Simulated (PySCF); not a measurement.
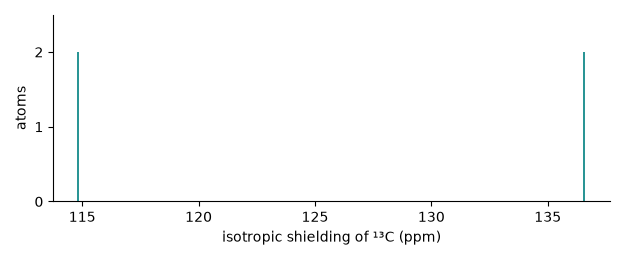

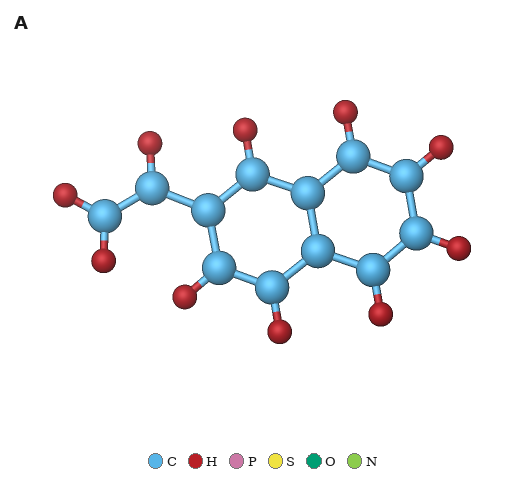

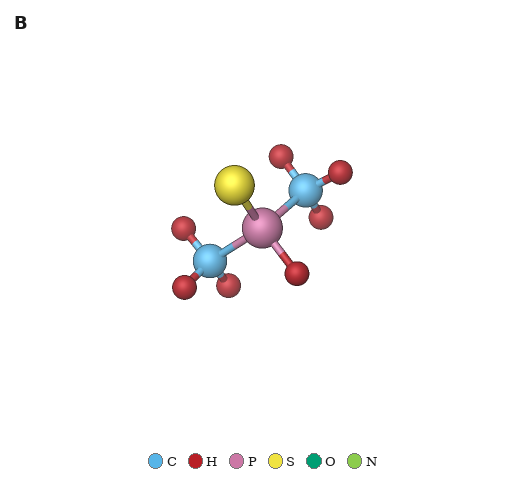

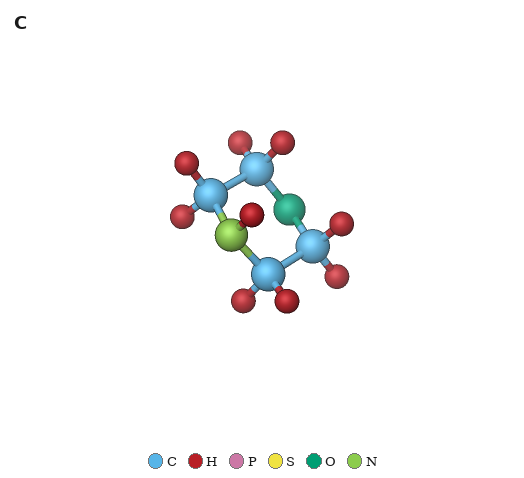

The sticks are computed shieldings of one of the molecules, for one fixed geometry (PBE0-D3(BJ)/def2-SVP) with near-equal lines merged to their mean. Low shielding means a high chemical shift. Method: GIAO PBE0/pcSseg-1 NMR shielding, non-relativistic, IEF-PCM acetonitrile (PySCF 2.14.0).

Match the spectrum to a structure.

Answer. C, `C1COCCN1`. Its 4 C atoms give lines at 114.8 (2 atoms), 136.6 (2 atoms) ppm.

Run times: 3 timed runs behind this (PBE0/pcSseg-1 NMR shielding) took 10 to 52 s of wall time each, on one thread of various Arm Neoverse and Intel Xeon processors. Shared hosts.
